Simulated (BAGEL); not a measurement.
**One shape, several levels: CH4BFNP (SMILES N#C[BH2-][PH2+]F)**

Wanted: a comparison of 4 runs (HF/def2-SVP, B3LYP/6-31G*, B3LYP/def2-SVP, PBE0/def2-SVP) of CH4BFNP. 

The results are computed with BAGEL 1.2.2.

7 further runs of the same task are left out: 6 that didn't finish, 1 set aside as unsound or not needed.

### Step 1. The system as given

CH4BFNP has 9 atoms, charge 0, and is taken as a singlet. As SMILES, `N#C[BH2-][PH2+]F`. The shape is that of a GFN2-xTB optimisation. This is one conformer, not always the lowest.

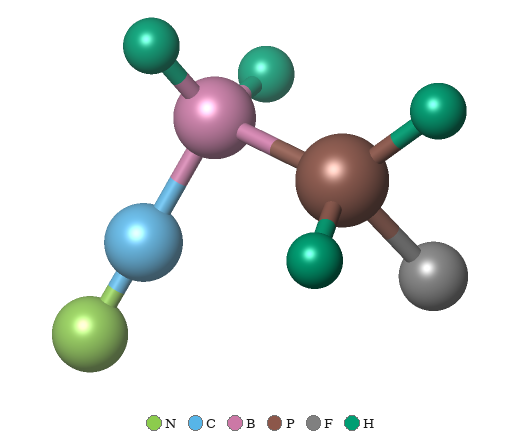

The structure, seen from a chosen angle (nitrogen green, carbon blue, boron pink, phosphorus brown, fluorine grey, hydrogen teal).

### Step 2. A single-point energy at HF/def2-SVP (density fitting with qzvpp-jkfit) (run 1)

File calc.json:

```json
{ "bagel": [

{
  "title": "molecule",
  "basis": "svp",
  "df_basis": "qzvpp-jkfit",
  "angstrom": "true",
  "geometry": [
    { "atom": "N", "xyz": [   -1.789570,    0.818130,    1.798120 ] },
    { "atom": "C", "xyz": [   -0.777270,    0.723240,    1.265760 ] },
    { "atom": "B", "xyz": [    0.598570,    0.575230,    0.559860 ] },
    { "atom": "P", "xyz": [    0.138340,   -0.680480,   -0.796540 ] },
    { "atom": "F", "xyz": [   -0.938010,   -0.052990,   -1.807160 ] },
    { "atom": "H", "xyz": [    1.411620,    0.073860,    1.264040 ] },
    { "atom": "H", "xyz": [    0.953290,    1.569200,    0.014190 ] },
    { "atom": "H", "xyz": [    0.979510,   -1.189670,   -1.782430 ] },
    { "atom": "H", "xyz": [   -0.576470,   -1.836520,   -0.515840 ] }
  ]
},
{
  "title": "hf"
},
{
  "title": "print",
  "file": "orbitals.molden",
  "orbitals": "true"
}

]}
```

Command:

```console
$ BAGEL_NUM_THREADS=1 BAGEL calc.json > calc.out
```

Log:

```text
* using 1 threads per process

  ===============================================================
  ===============================================================

  *** Geometry ***

  { "atom" : "N", "xyz" : [     -3.381797,      1.546042,      3.397954 ] },
  { "atom" : "C", "xyz" : [     -1.468827,      1.366726,      2.391940 ] },
  { "atom" : "B", "xyz" : [      1.131133,      1.087027,      1.057982 ] },
  { "atom" : "P", "xyz" : [      0.261425,     -1.285921,     -1.505242 ] },
  { "atom" : "F", "xyz" : [     -1.772582,     -0.100137,     -3.415037 ] },
  { "atom" : "H", "xyz" : [      2.667575,      0.139575,      2.388689 ] },
  { "atom" : "H", "xyz" : [      1.801457,      2.965358,      0.026815 ] },
  { "atom" : "H", "xyz" : [      1.851006,     -2.248150,     -3.368305 ] },
  { "atom" : "H", "xyz" : [     -1.089370,     -3.470520,     -0.974796 ] },

  Number of auxiliary basis functions:      504

  Since a DF basis is specified, we compute 2- and 3-index integrals:
    o Being stored without compression. Storage requirement is 0.036 GB

  Number of basis functions:       94
  Number of electrons      :       46

    * METHOD: MOLECULE                             0.68

  *** RHF ***

  === Nuclear Repulsion ===
   202.0056712747

      * DIIS with orbital gradients will be used.

  === RHF iteration (svp) ===
      0       -558.95442822          0.01812545           0.18
      1       -559.13159501          0.01206868           0.18
      2       -559.21566437          0.00235901           0.16
      3       -559.21933494          0.00104075           0.18
      4       -559.22002643          0.00024053           0.19
      5       -559.22007599          0.00007062           0.15
      6       -559.22008230          0.00002605           0.17
      7       -559.22008383          0.00001073           0.19
      8       -559.22008410          0.00000567           0.19
      9       -559.22008418          0.00000318           0.17
     10       -559.22008420          0.00000138           0.20
     11       -559.22008420          0.00000044           0.19
     12       -559.22008420          0.00000019           0.18
     13       -559.22008420          0.00000007           0.17
     14       -559.22008420          0.00000002           0.18
     15       -559.22008420          0.00000001           0.17
     16       -559.22008420          0.00000001           0.14
    * SCF iteration converged.

    * Permanent dipole moment:
           (   -1.463931,     1.674489,     1.490851) a.u.

    * METHOD: HF                                   3.51

    * METHOD: PRINT                                0.02

  ===============================================================
```

It took 4.8 s on 1 thread of Intel Xeon at 2.50GHz (Skylake/Cascade Lake), shared host.

### Step 3. The energy at B3LYP/6-31G(d) (density fitting with qzvpp-jkfit, spherical functions) (run 2)

File dft.json:

```json
{ "bagel" : [

{
  "title" : "molecule",
  "basis" : "6-31gs.json",
  "df_basis" : "qzvpp-jkfit",
  "angstrom" : "true",
  "geometry" : [
    { "atom" : "N", "xyz" : [   -1.789570,    0.818130,    1.798120 ] },
    { "atom" : "C", "xyz" : [   -0.777270,    0.723240,    1.265760 ] },
    { "atom" : "B", "xyz" : [    0.598570,    0.575230,    0.559860 ] },
    { "atom" : "P", "xyz" : [    0.138340,   -0.680480,   -0.796540 ] },
    { "atom" : "F", "xyz" : [   -0.938010,   -0.052990,   -1.807160 ] },
    { "atom" : "H", "xyz" : [    1.411620,    0.073860,    1.264040 ] },
    { "atom" : "H", "xyz" : [    0.953290,    1.569200,    0.014190 ] },
    { "atom" : "H", "xyz" : [    0.979510,   -1.189670,   -1.782430 ] },
    { "atom" : "H", "xyz" : [   -0.576470,   -1.836520,   -0.515840 ] }
  ]
},
{
  "title" : "ks",
  "xc_func" : "b3lyp"
},
{
  "title" : "print",
  "file" : "orbitals.molden",
  "orbitals" : "true"
}

]}
```

The basis set 6-31G* is read from a file made from the Basis Set Exchange's data (not shown).

Command:

```console
$ BAGEL_NUM_THREADS=1 BAGEL dft.json > dft.out
```

Log:

```text
* using 1 threads per process

  ===============================================================
  ===============================================================

  *** Geometry ***

  { "atom" : "N", "xyz" : [     -3.381797,      1.546042,      3.397954 ] },
  { "atom" : "C", "xyz" : [     -1.468827,      1.366726,      2.391940 ] },
  { "atom" : "B", "xyz" : [      1.131133,      1.087027,      1.057982 ] },
  { "atom" : "P", "xyz" : [      0.261425,     -1.285921,     -1.505242 ] },
  { "atom" : "F", "xyz" : [     -1.772582,     -0.100137,     -3.415037 ] },
  { "atom" : "H", "xyz" : [      2.667575,      0.139575,      2.388689 ] },
  { "atom" : "H", "xyz" : [      1.801457,      2.965358,      0.026815 ] },
  { "atom" : "H", "xyz" : [      1.851006,     -2.248150,     -3.368305 ] },
  { "atom" : "H", "xyz" : [     -1.089370,     -3.470520,     -0.974796 ] },

  Number of auxiliary basis functions:      504

  Since a DF basis is specified, we compute 2- and 3-index integrals:
    o Being stored without compression. Storage requirement is 0.027 GB

  Number of basis functions:       82
  Number of electrons      :       46

    * METHOD: MOLECULE                             0.79

  *** Kohn-Sham DFT ***

    * Removing 16993 points whose weight is below 1.00e-10
    * Grid points: 117161

  === Nuclear Repulsion ===
   202.0056712747

       - DIIS with orbital gradients will be used.

  === KS iteration (b3lyp / 6-31gs.json) ===
      0       -513.53480521          0.11540158           1.11
      1       -359.22516495          0.22259583           0.98
      2       -379.00048980          0.12061717           1.02
      3       -473.04274159          0.21182829           1.04
      4       -487.64691422          0.14685049           0.94
      5       -511.46592883          0.13967525           0.93
      6       -504.38542717          0.22607526           0.96
      7       -484.24512535          0.13617170           0.98
      8       -470.28870468          0.18607819           0.92
      9       -516.74671356          0.15660672           0.92
     10       -539.00511115          0.11922039           0.90
     11       -560.44276649          0.03794892           0.92
     12       -558.07309387          0.08050467           0.99
     13       -561.14837021          0.01659731           1.04
     14       -561.25154054          0.01040829           0.85
     15       -561.27445757          0.00676020           0.87
     16       -561.29199573          0.00108049           0.83
     17       -561.29266435          0.00015129           0.89
     18       -561.29267471          0.00003968           0.68
     19       -561.29267546          0.00001589           0.77
     20       -561.29267557          0.00000563           1.10
     21       -561.29267559          0.00000298           0.96
     22       -561.29267559          0.00000057           0.99
     23       -561.29267559          0.00000027           0.86
     24       -561.29267559          0.00000006           0.95
     25       -561.29267559          0.00000002           0.94
     26       -561.29267559          0.00000001           0.99
    * SCF iteration converged.

    * Permanent dipole moment:
           (   -1.279753,     1.477250,     1.457905) a.u.

    * METHOD: KS                                  27.60

    * METHOD: PRINT                                0.01

  ===============================================================
```

Wall time 29 s (1 thread of Intel Xeon at 2.50GHz (Skylake/Cascade Lake), shared host); peak memory 0.46 GiB.

### Step 4. A single-point energy at B3LYP/def2-SVP (density fitting with qzvpp-jkfit) (run 3)

File input.json:

```json
{ "bagel" : [

{
  "title" : "molecule",
  "basis" : "svp",
  "df_basis" : "qzvpp-jkfit",
  "angstrom" : true,
  "geometry" : [
    { "atom" : "N", "xyz" : [      -1.789570,       0.818130,       1.798120 ] },
    { "atom" : "C", "xyz" : [      -0.777270,       0.723240,       1.265760 ] },
    { "atom" : "B", "xyz" : [       0.598570,       0.575230,       0.559860 ] },
    { "atom" : "P", "xyz" : [       0.138340,      -0.680480,      -0.796540 ] },
    { "atom" : "F", "xyz" : [      -0.938010,      -0.052990,      -1.807160 ] },
    { "atom" : "H", "xyz" : [       1.411620,       0.073860,       1.264040 ] },
    { "atom" : "H", "xyz" : [       0.953290,       1.569200,       0.014190 ] },
    { "atom" : "H", "xyz" : [       0.979510,      -1.189670,      -1.782430 ] },
    { "atom" : "H", "xyz" : [      -0.576470,      -1.836520,      -0.515840 ] }
  ]
},

{ "title" : "ks", "xc_func" : "b3lyp" },

{ "title" : "print", "file" : "orbitals.molden", "orbitals" : true }

]}
```

Command:

```console
$ BAGEL_NUM_THREADS=1 BAGEL input.json > input.out
```

Log:

```text
* using 1 threads per process

  ===============================================================
  ===============================================================

  *** Geometry ***

  { "atom" : "N", "xyz" : [     -3.381797,      1.546042,      3.397954 ] },
  { "atom" : "C", "xyz" : [     -1.468827,      1.366726,      2.391940 ] },
  { "atom" : "B", "xyz" : [      1.131133,      1.087027,      1.057982 ] },
  { "atom" : "P", "xyz" : [      0.261425,     -1.285921,     -1.505242 ] },
  { "atom" : "F", "xyz" : [     -1.772582,     -0.100137,     -3.415037 ] },
  { "atom" : "H", "xyz" : [      2.667575,      0.139575,      2.388689 ] },
  { "atom" : "H", "xyz" : [      1.801457,      2.965358,      0.026815 ] },
  { "atom" : "H", "xyz" : [      1.851006,     -2.248150,     -3.368305 ] },
  { "atom" : "H", "xyz" : [     -1.089370,     -3.470520,     -0.974796 ] },

  Number of auxiliary basis functions:      504

  Since a DF basis is specified, we compute 2- and 3-index integrals:
    o Being stored without compression. Storage requirement is 0.036 GB

  Number of basis functions:       94
  Number of electrons      :       46

    * METHOD: MOLECULE                             0.69

  *** Kohn-Sham DFT ***

    * Removing 16993 points whose weight is below 1.00e-10
    * Grid points: 117161

  === Nuclear Repulsion ===
   202.0056712747

       - DIIS with orbital gradients will be used.

  === KS iteration (b3lyp / svp) ===
      0       -513.60021674          0.10941569           1.04
      1       -381.88517623          0.18108710           1.25
      2       -442.81548570          0.13312132           1.06
      3       -514.94527451          0.13446985           1.05
      4       -559.33468397          0.04809574           0.87
      5       -559.92822622          0.04486568           1.09
      6       -560.97493245          0.01036424           1.15
      7       -560.99733908          0.00932841           1.12
      8       -561.03804159          0.00300263           1.18
      9       -561.04267101          0.00134238           1.08
     10       -561.04388764          0.00007207           1.26
     11       -561.04389092          0.00002397           1.16
     12       -561.04389118          0.00000926           1.16
     13       -561.04389124          0.00000291           1.16
     14       -561.04389124          0.00000211           1.19
     15       -561.04389125          0.00000064           1.19
     16       -561.04389125          0.00000020           1.38
     17       -561.04389125          0.00000006           1.35
     18       -561.04389125          0.00000001           1.24
     19       -561.04389125          0.00000000           1.17
    * SCF iteration converged.

    * Permanent dipole moment:
           (   -1.277982,     1.506244,     1.436300) a.u.

    * METHOD: KS                                  25.13

    * METHOD: PRINT                                0.02

  ===============================================================
```

Run time: 26 s. Hardware: 1 thread of Intel Xeon at 2.50GHz (Skylake/Cascade Lake), shared host; peak memory 0.51 GiB.

### Step 5. A single-point energy at PBE0/def2-SVP (density fitting with qzvpp-jkfit) (run 4)

File input.json:

```json
{ "bagel": [

{
  "title": "molecule",
  "basis": "svp",
  "df_basis": "qzvpp-jkfit",
  "angstrom": true,
  "geometry": [
    { "atom": "N", "xyz": [      -1.789570,       0.818130,       1.798120 ] },
    { "atom": "C", "xyz": [      -0.777270,       0.723240,       1.265760 ] },
    { "atom": "B", "xyz": [       0.598570,       0.575230,       0.559860 ] },
    { "atom": "P", "xyz": [       0.138340,      -0.680480,      -0.796540 ] },
    { "atom": "F", "xyz": [      -0.938010,      -0.052990,      -1.807160 ] },
    { "atom": "H", "xyz": [       1.411620,       0.073860,       1.264040 ] },
    { "atom": "H", "xyz": [       0.953290,       1.569200,       0.014190 ] },
    { "atom": "H", "xyz": [       0.979510,      -1.189670,      -1.782430 ] },
    { "atom": "H", "xyz": [      -0.576470,      -1.836520,      -0.515840 ] }
  ]
},

{
  "title": "ks",
  "xc_func": "pbe0"
},

{
  "title": "print",
  "file": "orbitals.molden",
  "orbitals": true
}

]}
```

Command:

```console
$ BAGEL_NUM_THREADS=1 BAGEL input.json > input.out
```

Log:

```text
* using 1 threads per process

  ===============================================================
  ===============================================================

  *** Geometry ***

  { "atom" : "N", "xyz" : [     -3.381797,      1.546042,      3.397954 ] },
  { "atom" : "C", "xyz" : [     -1.468827,      1.366726,      2.391940 ] },
  { "atom" : "B", "xyz" : [      1.131133,      1.087027,      1.057982 ] },
  { "atom" : "P", "xyz" : [      0.261425,     -1.285921,     -1.505242 ] },
  { "atom" : "F", "xyz" : [     -1.772582,     -0.100137,     -3.415037 ] },
  { "atom" : "H", "xyz" : [      2.667575,      0.139575,      2.388689 ] },
  { "atom" : "H", "xyz" : [      1.801457,      2.965358,      0.026815 ] },
  { "atom" : "H", "xyz" : [      1.851006,     -2.248150,     -3.368305 ] },
  { "atom" : "H", "xyz" : [     -1.089370,     -3.470520,     -0.974796 ] },

  Number of auxiliary basis functions:      504

  Since a DF basis is specified, we compute 2- and 3-index integrals:
    o Being stored without compression. Storage requirement is 0.036 GB

  Number of basis functions:       94
  Number of electrons      :       46

    * METHOD: MOLECULE                             0.78

  *** Kohn-Sham DFT ***

    * Removing 16993 points whose weight is below 1.00e-10
    * Grid points: 117161

  === Nuclear Repulsion ===
   202.0056712747

       - DIIS with orbital gradients will be used.

  === KS iteration (pbe0 / svp) ===
      0       -513.29754917          0.10926208           1.59
      1       -382.37815247          0.17802706           1.27
      2       -486.41299995          0.11186420           1.22
      3       -503.95442209          0.11916949           1.25
      4       -556.17264828          0.07476087           1.53
      5       -549.01386930          0.09630203           1.50
      6       -559.06985115          0.04701065           1.38
      7       -539.19001132          0.10394760           1.42
      8       -546.96810167          0.09055194           1.22
      9       -560.16071982          0.02556478           1.19
     10       -560.59508961          0.00932341           1.17
     11       -560.61660888          0.00722232           1.25
     12       -560.64341765          0.00276062           1.16
     13       -560.64638415          0.00208301           1.13
     14       -560.64901264          0.00031990           1.11
     15       -560.64907214          0.00005894           1.23
     16       -560.64907370          0.00002455           1.30
     17       -560.64907404          0.00000613           0.99
     18       -560.64907404          0.00000620           0.94
     19       -560.64907406          0.00000122           1.10
     20       -560.64907406          0.00000044           1.10
     21       -560.64907406          0.00000021           0.96
     22       -560.64907406          0.00000005           1.04
     23       -560.64907406          0.00000001           1.13
     24       -560.64907406          0.00000001           1.10
    * SCF iteration converged.

    * Permanent dipole moment:
           (   -1.301500,     1.525155,     1.450563) a.u.

    * METHOD: KS                                  32.42

    * METHOD: PRINT                                0.02

  ===============================================================
```

Wall time 34 s (1 thread of Intel Xeon at 2.50GHz (Skylake/Cascade Lake), shared host); peak memory 0.51 GiB.

### Step 6. Overview of the runs

```
run                                                                 level  energy (Eh)  dipole moment (D)  HOMO energy (eV)  LUMO energy (eV)  wall time
  1                        HF/def2-SVP (density fitting with qzvpp-jkfit)  -559.220084               6.81            -11.86              2.13      4.8 s
  2  B3LYP/6-31G* (density fitting with qzvpp-jkfit, spherical functions)  -561.292676               6.20             -8.25             -1.91       29 s
  3                     B3LYP/def2-SVP (density fitting with qzvpp-jkfit)  -561.043891               6.21             -8.39             -1.82       26 s
  4                      PBE0/def2-SVP (density fitting with qzvpp-jkfit)  -560.649074               6.29             -8.70             -1.66       34 s
```

### Step 7. Outcome

| quantity | value |
| --- | --- |
| run 4: total energy | -560.64907 Eh |
| run 4: dipole moment | 6.29 D |
| run 4: HOMO energy | -8.70 eV |
| run 4: LUMO energy | -1.66 eV |
| run 4: HOMO–LUMO gap | 7.03 eV |

**Reading.** The dipole moment (its size) runs from 6.20 D (B3LYP/6-31G*) to 6.81 D (HF/def2-SVP). The two ends differ in method and basis. The HOMO–LUMO gap runs from 6.34 eV (B3LYP/6-31G*) to 13.99 eV (HF/def2-SVP). Totals of different functionals can't be ranked against each other. All runs together took 95 s, the longest 34 s.
